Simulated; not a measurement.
## The perfect Fe wire of staggered 4-rings about a central row

Wanted: the relaxed geometry and the bands of the Fe wire of staggered 4-rings about a central row.

Method: DFT PBE, plane waves, PAW; relaxation of a wire's period, in the first sound run; inputs show where later runs differ.

**1. Starting point**

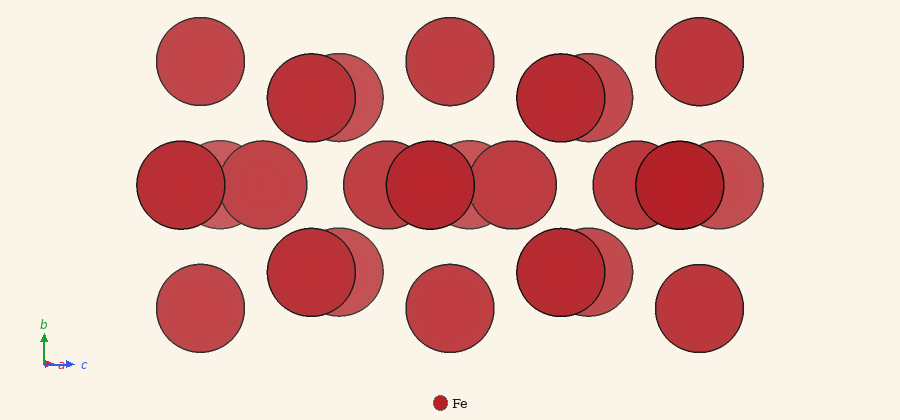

Start, viewed from the side, with the c axis across the page; iron red. 1×1×2 cells are drawn. Some periodic images of atoms are drawn too.

The cell holds 10 atoms: 10 Fe. Its edges and angles: a = 10.917 Å, b = 10.917 Å, c = 4.215 Å, α = 90.0°, β = 90.0°, γ = 90.0°. Vacuum lies along a and b. The structure's axis is c.

**2. Relaxing the period**

Band widths follow the bond lengths, so the wire is relaxed first. The atoms and the third cell vector are free; the box across stays fixed as vacuum. Moments are seeded so that a magnetic state can form if it lies lower. A Fermi-Dirac smearing is set since the result may be a metal. The pressure printed is a third of the stress's trace over the whole box, vacuum included; only the stress along the axis is relaxed.

File input.yaml:

```yaml
crystal:
  lattice:
    - [10.917, 0.0, 0.0]
    - [0.0, 10.917, 0.0]
    - [0.0, 0.0, 4.2154652555]
  atoms:
    - { symbol: Fe, position: [0.311440872, 0.500019748, 0.0], spin: 2.4 }
    - { symbol: Fe, position: [0.500019748, 0.688598624, 0.0], spin: 2.4 }
    - { symbol: Fe, position: [0.500019748, 0.311440872, 0.0], spin: 2.4 }
    - { symbol: Fe, position: [0.688598624, 0.500019748, 0.0], spin: 2.4 }
    - { symbol: Fe, position: [0.500019748, 0.500019748, 0.25], spin: 2.4 }
    - { symbol: Fe, position: [0.366674346, 0.63336515, 0.5], spin: 2.4 }
    - { symbol: Fe, position: [0.366674346, 0.366674346, 0.5], spin: 2.4 }
    - { symbol: Fe, position: [0.63336515, 0.63336515, 0.5], spin: 2.4 }
    - { symbol: Fe, position: [0.63336515, 0.366674346, 0.5], spin: 2.4 }
    - { symbol: Fe, position: [0.500019748, 0.500019748, 0.75], spin: 2.4 }
magnetization:
  spin_polarized: true
kpoints:
  mp_grid: { grid: [1, 1, 19] }
scf:
  occupations: { method: fermi_dirac, width: 0.05 }
hamiltonian:
  xc: pbe
relax:
  cell: { fix: [a, b, alpha, beta, gamma] }
  max_steps: 60
```

Run with:

```bash
$ dft run input.yaml --threads 8 --pin off --max-ram 16384MiB --backend cpu --events-out ev --progress --plain --runs-dir out
```

Numbers of over 12 decimals in the logs are rounded to 6 here.

Output:

```text
Engine: dft, x86_64-unknown-linux-gnu
Pseudopotentials: kind: paw
Pseudopotential: Fe, paw, valence charge 16, recommended cutoff 420 eV (normal), Fe.paw
Functional definition: PBE
  parameter kappa = 0.804
  parameter beta = 0.066725
  exchange = pbe_x(kappa = kappa, mu = beta*pi^2/3)
  correlation = pbe_c(beta = beta)
Crystal: 10 atoms, lattice volume = 502.403 Å³
Basis set: ecut = 420 eV, 9823 PW (Γ), exchange–correlation on 150×150×60 points (8 copies of the dense FFT grid, shifted against one another)
Bands: 111, of which v1, the nominal top of the filled ones, is band 80 counted from 1 (79 counted from 0)
Symmetry: 16 space group operations
Space group: P4/mmm (ITA 123), of the structure as read, at distance tolerance 7.9e-5 Å
Magnetic group: BNS 123.339 (UNI 999), of the structure as read, at distance tolerance 7.9e-5 Å
k-points: 10 of 19
Non-local potential: Fe, projectors of the file, l = 0: 3, l = 1: 2, l = 2: 3, l = 3: 1
PAW form: soft (Blöchl's): semilocal exchange-correlation on the pseudo side does not see the compensation charge
PAW one-centre angular grid: Fe, 590 points (default); XC on 64 Gauss nodes
Initial density: superposition of atomic densities (neutral atoms: chi_scale 0, normalization atom)
Starting moments: Σ|m| = 24 μB on 10 of 10 sites
Initial wavefunctions: pseudopotential atomic-orbital guess
Functional: x = pbe(κ = 0.804, μ = 0.219515), c = pbe(β = 0.066725)
SCF iter   1: F=—  HF=-44783.538835 eV  |F-HF|=—  |Δ(HF+E_count)|=         —  Δρ=3.73e-2 (↑2.81e-2 ↓3.73e-2)  dr2=4.28e1  dr2_m=3.49e0  M=25.664 μB ∫|m|=25.815 μB  β_m=0.30  ethr=3.10e-3  ⟨swp⟩=8.8  Hψ=10465  notcnv=0  defer=54
Mixer restart at iter 1: flushing history
preconditioner: auto → LDOS  [metal: Δε(μ)=0.047 eV  Ē_g=5.442 eV  σ=0.050 eV  W_gap=0.22  n_scr=94 (ndim 8)  ℏωp=14.8 eV  f_vac=0.609  D(μ)=14.32/eV (n_scr^D=94)]
spin=Collinear: LDOS preconditioning applied to the charge; magnetization (m = ρ↑ − ρ↓) channel mixes plain (no charge-response kernel on spin).
SCF iter   2: F=—  HF=-44781.052136 eV  |F-HF|=—  |Δ(HF+E_count)|=    2.49e0  Δρ=2.50e-2 (↑2.45e-2 ↓2.50e-2)  dr2=8.38e0  dr2_m=2.27e0  M=26.353 μB ∫|m|=26.593 μB  β_m=0.41  ethr=3.10e-3  ⟨swp⟩=3.6  Hψ=4330  notcnv=0  defer=213
SCF iter   3: F=—  HF=-44787.633529 eV  |F-HF|=—  |Δ(HF+E_count)|=    6.58e0  Δρ=1.56e-2 (↑1.02e-2 ↓1.56e-2)  dr2=4.18e-1  dr2_m=6.61e-1  M=26.833 μB ∫|m|=27.218 μB  β_m=0.47  ethr=3.10e-3  ⟨swp⟩=3.0  Hψ=3935  notcnv=0  defer=223
SCF iter   4: F=—  HF=-44788.769917 eV  |F-HF|=—  |Δ(HF+E_count)|=    1.14e0  Δρ=9.60e-3 (↑9.60e-3 ↓8.81e-3)  dr2=6.28e-2  dr2_m=3.65e-1  M=27.061 μB ∫|m|=27.550 μB  β_m=0.74  ethr=2.62e-4  ⟨swp⟩=2.8  Hψ=3855  notcnv=0  defer=225
SCF iter   5: F=—  HF=-44789.850871 eV  |F-HF|=—  |Δ(HF+E_count)|=         —  Δρ=8.83e-3 (↑5.00e-3 ↓8.83e-3)  dr2=2.08e-1  dr2_m=1.68e-1  M=27.297 μB ∫|m|=27.990 μB  β_m=0.74  ethr=3.92e-5  ⟨swp⟩=3.0  Hψ=5218  notcnv=0  defer=223
SCF iter   6: F=—  HF=-44789.808792 eV  |F-HF|=—  |Δ(HF+E_count)|=   4.21e-2  Δρ=5.85e-3 (↑5.85e-3 ↓3.25e-3)  dr2=3.31e-2  dr2_m=9.33e-2  M=26.991 μB ∫|m|=27.762 μB  β_m=0.87  ethr=3.92e-5  ⟨swp⟩=2.7  Hψ=4470  notcnv=0  defer=227
SCF iter   7: F=—  HF=-44789.837293 eV  |F-HF|=—  |Δ(HF+E_count)|=   2.85e-2  Δρ=4.02e-3 (↑4.02e-3 ↓3.46e-3)  dr2=7.27e-2  dr2_m=4.14e-2  M=26.758 μB ∫|m|=27.497 μB  β_m=0.85  ethr=2.07e-5  ⟨swp⟩=2.1  Hψ=3709  notcnv=0  defer=227
SCF iter   8: F=—  HF=-44789.820832 eV  |F-HF|=—  |Δ(HF+E_count)|=   1.65e-2  Δρ=2.64e-3 (↑2.64e-3 ↓1.36e-3)  dr2=2.01e-2  dr2_m=1.47e-2  M=26.638 μB ∫|m|=27.385 μB  β_m=0.73  ethr=2.07e-5  ⟨swp⟩=2.5  Hψ=4056  notcnv=0  defer=227
SCF iter   9: F=—  HF=-44789.815575 eV  |F-HF|=—  |Δ(HF+E_count)|=   5.26e-3  Δρ=6.40e-4 (↑6.40e-4 ↓3.67e-4)  dr2=6.55e-4  dr2_m=1.05e-3  M=26.631 μB ∫|m|=27.381 μB  β_m=0.73  ethr=1.25e-5  ⟨swp⟩=2.0  Hψ=3535  notcnv=0  defer=228
SCF iter  10: F=—  HF=-44789.815494 eV  |F-HF|=—  |Δ(HF+E_count)|=   8.11e-5  Δρ=1.35e-4 (↑1.08e-4 ↓1.35e-4)  dr2=5.68e-5  dr2_m=5.36e-5  M=26.629 μB ∫|m|=27.379 μB  β_m=0.81  ethr=4.09e-7  ⟨swp⟩=2.5  Hψ=3780  notcnv=0  defer=228
SCF iter  11: F=—  HF=-44789.815624 eV  |F-HF|=—  |Δ(HF+E_count)|=   1.30e-4  Δρ=2.29e-4 (↑2.29e-4 ↓1.68e-4)  dr2=4.21e-5  dr2_m=1.68e-4  M=26.602 μB ∫|m|=27.353 μB  β_m=0.81  ethr=3.55e-8  ⟨swp⟩=2.9  Hψ=3947  notcnv=0  defer=228
SCF iter  12: F=—  HF=-44789.815641 eV  |F-HF|=—  |Δ(HF+E_count)|=   1.65e-5  Δρ=6.34e-5 (↑2.89e-5 ↓6.34e-5)  dr2=1.88e-5  dr2_m=5.56e-6  M=26.577 μB ∫|m|=27.328 μB  β_m=0.90  ethr=2.63e-8  ⟨swp⟩=2.5  Hψ=3906  notcnv=0  defer=228
SCF iter  13: F=—  HF=-44789.815665 eV  |F-HF|=—  |Δ(HF+E_count)|=   2.43e-5  Δρ=2.06e-5 (↑2.03e-5 ↓2.06e-5)  dr2=8.63e-6  dr2_m=6.65e-7  M=26.543 μB ∫|m|=27.294 μB  β_m=0.84  ethr=1.18e-8  ⟨swp⟩=3.1  Hψ=4472  notcnv=0  defer=228
SCF iter  14: F=—  HF=-44789.815664 eV  |F-HF|=—  |Δ(HF+E_count)|=   1.10e-6  Δρ=4.12e-6 (↑4.12e-6 ↓3.63e-6)  dr2=1.56e-7  dr2_m=3.85e-8  M=26.543 μB ∫|m|=27.294 μB  β_m=0.92  ethr=5.39e-9  ⟨swp⟩=2.0  Hψ=3033  notcnv=0  defer=228
SCF iter  15: F=—  HF=-44789.815664 eV  |F-HF|=—  |Δ(HF+E_count)|=   8.19e-8  Δρ=2.53e-6 (↑1.59e-6 ↓2.53e-6)  dr2=6.86e-8  dr2_m=4.55e-9  M=26.543 μB ∫|m|=27.294 μB  β_m=0.82  ethr=9.74e-11  ⟨swp⟩=3.1  Hψ=4263  notcnv=0  defer=228
SCF iter  16: F=-44789.815664 eV  HF=-44789.815664 eV  |F-HF|=1.95e-8  |Δ(HF+E_count)|=   7.93e-9  Δρ=1.40e-6 (↑1.40e-6 ↓1.38e-6)  dr2=2.67e-8  dr2_m=2.59e-9  M=26.542 μB ∫|m|=27.293 μB  ethr=4.29e-11  ⟨swp⟩=2.2  Hψ=7054  notcnv=0
SCF 1 converged in 16 iterations: F = -44789.815664 eV  dr2 = 2.67e-8
  greatest PAW one-centre occupation: 1.003 electrons in one spin orbital (limit 2), on the Fe atom at site 7 (counted from 0), in its partial waves of l = 1
relax step   1: F+E_penalty+E_count = -44789.81566402 eV  Δ(F+E_penalty+E_count) = +0.000e0 eV  max|allowed force component| = 7.686e-1 eV/Å  Δτ_max = 0.0000 Å  P = +1.626 GPa  Ω = 502.403 Å³  fix = [a, b, alpha, beta, gamma]  reactions: a +2.006, b +2.006 GPa  (16 SCF iters, dr2 threshold 1.00e-7 eV, accepted)
Crystal: 10 atoms, lattice volume = 501.168 Å³
Basis set: ecut = 420 eV, 9791 PW (Γ), exchange–correlation on 150×150×60 points (8 copies of the dense FFT grid, shifted against one another)
Initial density: handed on by an earlier stage of this run
Starting moments: Σ|m| = 24 μB on 10 of 10 sites; this step starts from the density that it was given
Initial wavefunctions: those handed on with the density
iter 1 solved again at ethr=5.07e-5 eV; its pass at ethr=3.10e-3 eV (dr2=8.11e-2 eV) is discarded
[...]
spin=Collinear: LDOS preconditioning applied to the charge; magnetization (m = ρ↑ − ρ↓) channel mixes plain (no charge-response kernel on spin).
SCF iter   2: F=—  HF=-44790.069649 eV  |F-HF|=—  |Δ(HF+E_count)|=   4.25e-3  Δρ=3.90e-5 (↑3.90e-5 ↓3.08e-5)  dr2=2.70e-5  dr2_m=2.08e-6  M=28.874 μB ∫|m|=29.680 μB  β_m=0.39  ethr=8.62e-8  ⟨swp⟩=3.6  Hψ=4443  notcnv=0
SCF iter   3: F=—  HF=-44790.069533 eV  |F-HF|=—  |Δ(HF+E_count)|=   1.16e-4  Δρ=3.23e-5 (↑3.23e-5 ↓2.44e-5)  dr2=1.21e-5  dr2_m=9.47e-7  M=28.873 μB ∫|m|=29.680 μB  β_m=0.47  ethr=1.69e-8  ⟨swp⟩=3.0  Hψ=3898  notcnv=0
SCF iter   4: F=—  HF=-44790.070524 eV  |F-HF|=—  |Δ(HF+E_count)|=   9.92e-4  Δρ=2.32e-5 (↑2.32e-5 ↓1.75e-5)  dr2=6.36e-6  dr2_m=5.15e-7  M=28.872 μB ∫|m|=29.679 μB  β_m=0.62  ethr=7.58e-9  ⟨swp⟩=3.2  Hψ=4036  notcnv=0
SCF iter   5: F=—  HF=-44790.071941 eV  |F-HF|=—  |Δ(HF+E_count)|=   1.42e-3  Δρ=9.52e-6 (↑9.52e-6 ↓8.45e-6)  dr2=1.94e-6  dr2_m=1.22e-7  M=28.872 μB ∫|m|=29.678 μB  β_m=0.81  ethr=3.98e-9  ⟨swp⟩=3.5  Hψ=4474  notcnv=0
SCF iter   6: F=—  HF=-44790.072290 eV  |F-HF|=—  |Δ(HF+E_count)|=   3.49e-4  Δρ=5.36e-6 (↑5.36e-6 ↓5.09e-6)  dr2=1.01e-6  dr2_m=9.20e-8  M=28.872 μB ∫|m|=29.679 μB  β_m=0.90  ethr=1.21e-9  ⟨swp⟩=3.6  Hψ=4448  notcnv=0
SCF iter   7: F=—  HF=-44790.072348 eV  |F-HF|=—  |Δ(HF+E_count)|=   5.82e-5  Δρ=2.75e-6 (↑2.33e-6 ↓2.75e-6)  dr2=1.86e-7  dr2_m=2.03e-8  M=28.872 μB ∫|m|=29.679 μB  β_m=0.84  ethr=6.30e-10  ⟨swp⟩=3.5  Hψ=4189  notcnv=0
SCF iter   8: F=—  HF=-44790.072348 eV  |F-HF|=—  |Δ(HF+E_count)|=   4.63e-7  Δρ=1.65e-6 (↑1.65e-6 ↓1.16e-6)  dr2=6.07e-8  dr2_m=7.36e-9  M=28.872 μB ∫|m|=29.679 μB  β_m=0.92  ethr=1.16e-10  ⟨swp⟩=2.8  Hψ=3099  notcnv=0
SCF iter   9: F=—  HF=-44790.072348 eV  |F-HF|=—  |Δ(HF+E_count)|=   4.91e-8  Δρ=7.85e-7 (↑7.85e-7 ↓7.17e-7)  dr2=1.26e-8  dr2_m=2.06e-9  M=28.872 μB ∫|m|=29.679 μB  β_m=0.96  ethr=3.80e-11  ⟨swp⟩=2.8  Hψ=3238  notcnv=0
SCF iter  10: F=—  HF=-44790.072348 eV  |F-HF|=—  |Δ(HF+E_count)|=   1.39e-8  Δρ=2.83e-7 (↑2.83e-7 ↓2.43e-7)  dr2=8.24e-10  dr2_m=2.82e-10  M=28.872 μB ∫|m|=29.678 μB  β_m=0.98  ethr=7.85e-12  ⟨swp⟩=3.2  Hψ=3477  notcnv=0
SCF iter  11: F=—  HF=-44790.072380 eV  |F-HF|=—  |Δ(HF+E_count)|=   3.21e-5  Δρ=6.90e-7 (↑6.90e-7 ↓6.71e-7)  dr2=1.68e-8  dr2_m=1.51e-9  M=28.872 μB ∫|m|=29.679 μB  β_m=0.98  ethr=1.00e-12  ⟨swp⟩=5.9  Hψ=6903  notcnv=0
SCF iter  12: F=—  HF=-44790.072380 eV  |F-HF|=—  |Δ(HF+E_count)|=   8.27e-8  Δρ=4.91e-7 (↑4.91e-7 ↓4.54e-7)  dr2=6.99e-9  dr2_m=7.51e-10  M=28.872 μB ∫|m|=29.679 μB  β_m=0.99  ethr=1.00e-12  ⟨swp⟩=3.2  Hψ=3663  notcnv=0
SCF iter  13: F=—  HF=-44790.072380 eV  |F-HF|=—  |Δ(HF+E_count)|=   9.60e-8  Δρ=2.48e-7 (↑2.48e-7 ↓9.65e-8)  dr2=4.48e-10  dr2_m=5.67e-11  M=28.872 μB ∫|m|=29.679 μB  β_m=0.80  ethr=1.00e-12  ⟨swp⟩=3.5  Hψ=4001  notcnv=0
SCF iter  14: F=—  HF=-44790.072380 eV  |F-HF|=—  |Δ(HF+E_count)|=   2.68e-9  Δρ=1.20e-7 (↑1.11e-7 ↓1.20e-7)  dr2=5.71e-10  dr2_m=1.45e-11  M=28.872 μB ∫|m|=29.679 μB  β_m=0.63  ethr=1.00e-12  ⟨swp⟩=3.1  Hψ=3270  notcnv=0
SCF iter  15: F=—  HF=-44790.072380 eV  |F-HF|=—  |Δ(HF+E_count)|=   1.65e-9  Δρ=4.84e-8 (↑4.84e-8 ↓3.93e-8)  dr2=1.77e-11  dr2_m=6.65e-12  M=28.872 μB ∫|m|=29.679 μB  β_m=0.81  ethr=1.00e-12  ⟨swp⟩=3.2  Hψ=3339  notcnv=0
SCF iter  16: F=—  HF=-44790.072380 eV  |F-HF|=—  |Δ(HF+E_count)|=  7.13e-10  Δρ=3.68e-8 (↑3.68e-8 ↓8.41e-9)  dr2=1.53e-11  dr2_m=1.79e-12  M=28.872 μB ∫|m|=29.679 μB  β_m=0.76  ethr=1.00e-12  ⟨swp⟩=3.1  Hψ=7638  notcnv=0
SCF iter  17: F=-44790.072380 eV  HF=-44790.072380 eV  |F-HF|=8.00e-11  |Δ(HF+E_count)|=  1.31e-10  Δρ=1.84e-8 (↑1.82e-8 ↓1.84e-8)  dr2=3.87e-12  dr2_m=7.20e-13  M=28.872 μB ∫|m|=29.679 μB  ethr=1.00e-12  ⟨swp⟩=2.9  Hψ=5760  notcnv=0
SCF 5 converged in 17 iterations: F = -44790.072380 eV  dr2 = 3.87e-12
relax step   5: F+E_penalty+E_count = -44790.07237995 eV  Δ(F+E_penalty+E_count) = -1.126e-4 eV  max|allowed force component| = 2.327e-3 eV/Å  Δτ_max = 0.0000 Å  P = -0.014 GPa  Ω = 503.031 Å³  fix = [a, b, alpha, beta, gamma]  reactions: a -0.036, b -0.036 GPa  stress off target by 3.05e-2 GPa on what of the cell is left free  SCF on the basis re-selected at this cell (its energy is not comparable with the rows above)  (17 SCF iters)
basis re-selected at this cell: Δ(F+E_penalty+E_count) = -1.126e-4 eV, ΔP = -0.001 GPa vs the last step (what re-selecting the basis moved, of the pressure what is left beyond the Pulay correction that the steps carried, after the strain that the cell walked since its last selection, with what the two solves' SCF thresholds leave and, on support functions, any second-order correction that the steps lacked; it is no m [...]
SCF converged after 17 iterations
Magnetization: 28.8723 μB (94.4362 up, 65.5638 down)
Absolute magnetization: 29.6817 μB (∫|ρ↑−ρ↓|, with the PAW one-centre terms)
Spin contamination: 0.3596 ħ² per cell (⟨S²⟩ above its minimum at these occupations)
Per-site moments (μB) at R_I (Å): [(2.866146, 0.984876), (2.866146, 0.984876), (2.866146, 0.984876), (2.866146, 0.984876), (1.877375, 0.870257), (2.861027, 0.983646), (2.861027, 0.983646), (2.861027, 0.983646), (2.861027, 0.983646), (1.877375, 0.870257)]
Free energy (F): -44790.072380 eV
Harris-Foulkes:  -44790.072380 eV  (|F-HF|=8.00e-11)
Internal energy: -44789.956243 eV  (E = F + TS)
E sigma→0 (E₀):  -44790.014311 eV
Entropy (-TS):   -0.116137 eV (-11.614 meV/atom)
Fermi energy:    1.568749 eV
--- Per-component energies (eV) ---
  E_band       = -4853.597905
  E_kinetic    = 3482.166157
  E_local      = -93659.913641  (includes V_loc(G=0)·N_el)
  E_nonlocal   = 2243.052068
  E_hartree    = 43809.268675
  E_xc         = -1154.640173
  E_vxc        = -1484.709101  (∫ρ·V_xc dr)
  E_paw        = -13701.367825  (= ΣΔE_a)
  E_vpaw       = -3052.739705  (= ΣTr[D̂ρ^β])
  E_aug_tail   = 0.009277  (compensation charges beyond the density's cutoff)
  E_ewald      = 14191.469220
  E_smearing   = -0.116137  (= −TS)
  E_closure    = 0.000000  (closes the sum)
  Σ components = -44790.072380   (vs F -44790.072380, Δ=0.00e0)
--- Forces (eV/Å), atoms counted from 1 ---
  atom   1  Fe     0.00232690     0.00000000     0.00000000
  atom   2  Fe     0.00000000    -0.00232690     0.00000000
  atom   3  Fe     0.00000000     0.00232690     0.00000000
  atom   4  Fe    -0.00232690     0.00000000     0.00000000
  atom   5  Fe     0.00000000     0.00000000    -0.00029569
  atom   6  Fe     0.00150490    -0.00150490     0.00000000
  atom   7  Fe     0.00150490     0.00150490     0.00000000
  atom   8  Fe    -0.00150490    -0.00150490     0.00000000
  atom   9  Fe    -0.00150490     0.00150490     0.00000000
  atom  10  Fe    -0.00000000     0.00000000     0.00029569
  max |Σ_I F_I| component: 8.67e-19 eV/Å
--- Stress (GPa, compression-positive) ---
       -0.035802       0.000000       0.000000
        0.000000      -0.035802       0.000000
        0.000000       0.000000       0.030467
  P = ⅓ Tr σ = -0.0137 GPa (-0.137 kbar)
--- Relaxed structure (4 steps of the walk, 4 accepted, 1 SCFs on fresh bases) ---
  F+E_penalty+E_count = -44790.07237995 eV   max|allowed force component| = 2.327e-3 eV/Å   (the final SCF, on the basis selected at the relaxed cell)
  cell:  # Å, volume = 503.0311 Å³
    - [10.917, 0.0, 0.0]
    - [0.0, 10.917, 0.0]
    - [0.0, 0.0, 4.220736]
  atoms:
    - { symbol: Fe, position: [0.303820, 0.500019748, 0] }
    - { symbol: Fe, position: [0.500019748, 0.696220, 0] }
    - { symbol: Fe, position: [0.500019748, 0.303820, 0] }
    - { symbol: Fe, position: [0.696220, 0.500019748, 0] }
    - { symbol: Fe, position: [0.500019748, 0.500019748, 0.249923] }
    - { symbol: Fe, position: [0.361522, 0.638518, 0.5] }
    - { symbol: Fe, position: [0.361522, 0.361522, 0.5] }
    - { symbol: Fe, position: [0.638518, 0.638518, 0.5] }
    - { symbol: Fe, position: [0.638518, 0.361522, 0.5] }
    - { symbol: Fe, position: [0.500019748, 0.500019748, 0.750077] }
```

Run time: 29 s. Hardware: 8 threads of AMD EPYC 9R45, shared host; peak memory 2.8 GiB.

The steps of the relaxation:

```csv
step,energy less that of the first step (eV),largest force component (eV/Å),pressure (GPa),volume (Å³)
1,0.0000,0.7686,1.63,502.40
2,-0.1635,0.4799,1.07,501.17
3,-0.2559,0.0403,-0.09,502.82
4,-0.2566,0.0023,-0.01,503.03
5*,-0.2567,0.0023,-0.01,503.03
```

Relaxation steps marked * repeat the geometry before them on a plane-wave basis chosen anew for their cell, so energy and pressure can jump there.

The run keeps the 16 symmetry operations that it works with, so distortions that break them were not tested.

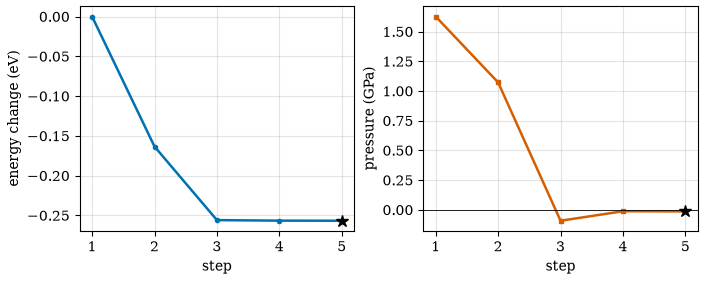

Energy and pressure along the relaxation. Stars mark steps on a basis chosen anew.

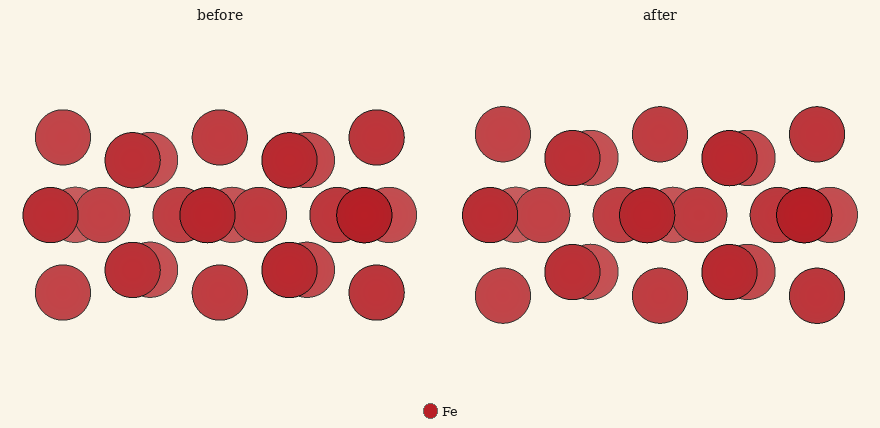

The structure before and after the relaxation, drawn at the same scale.

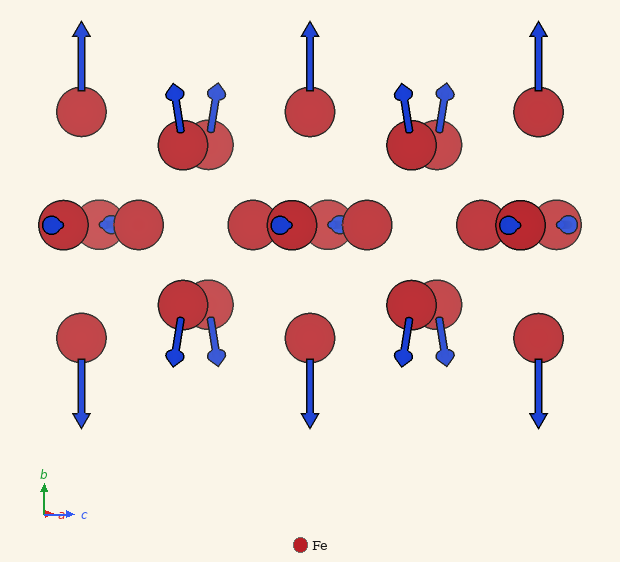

Displacements in the relaxation, exaggerated, measured against the changing cell; the longest in the cell stands for 0.08 Å. 1×1×2 cells are drawn. Some periodic images of atoms are drawn too.

```
cell as run  before  after  change
      c (Å)   4.215  4.221  +0.1 %
```

The atoms that moved most (Å, along periodic axes as changes of fractional coordinates times the final cell, across vacuum about the mean position):

```
atom      dx      dy     dz  length
 Fe2   0.000   0.083  0.000   0.083
 Fe4   0.083   0.000  0.000   0.083
 Fe1  -0.083   0.000  0.000   0.083
 Fe3   0.000  -0.083  0.000   0.083
 Fe7  -0.056  -0.056  0.000   0.080
 Fe6  -0.056   0.056  0.000   0.080
 Fe9   0.056  -0.056  0.000   0.080
 Fe8   0.056   0.056  0.000   0.080
```

This step gave:

```yaml
energy_at_zero_smearing: -44790.0143 eV
total_moment: 28.87 μB
absolute_moment: 29.68 μB
cell_length_along_the_wire: 4.221 Å
```

(Continued in part 2 of 4.)

[Logs are printed without paths, hosts, clocks, repeated set-up lines and the standing remarks that a program may print on its own settings, such as how far it seeks lower states.]

[Hosts, paths, dates, database ids (printed as entryN), source tags and the programs' standing remarks are cut or masked in the printed files.]
